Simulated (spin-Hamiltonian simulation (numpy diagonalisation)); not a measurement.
# A silicon-centred radical: what one parameter does to the EPR spectrum

Both are simulated powder spectra of a silicon-centred radical at 9.4 GHz, from spin Hamiltonians that differ in one respect. One sample has natural isotopes, the other (second curve) is enriched in ²⁹Si, whose nuclear spin is 1/2.

For spectrum 1: spin S = 1/2; g⊥ = 2.0067 and g∥ = 2.0015; A⊥(²⁹Si) = −399 MHz and A∥(²⁹Si) = −596 MHz for the 4.7 % of Si atoms that are ²⁹Si.

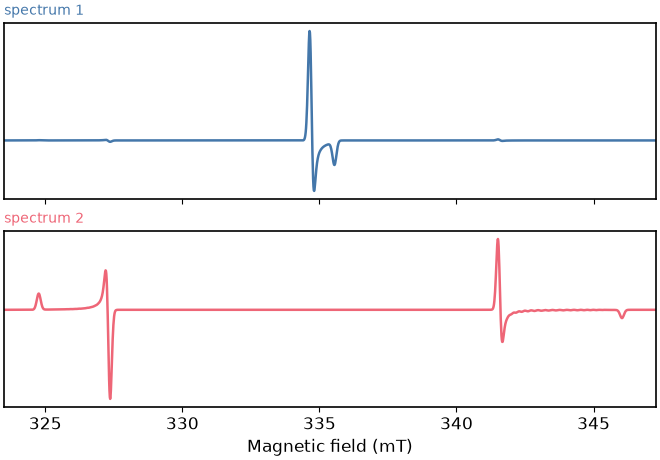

In the enriched sample the intensity moves into the two hyperfine components. Neighbouring atoms are taken to have no nuclear spin in either spectrum.
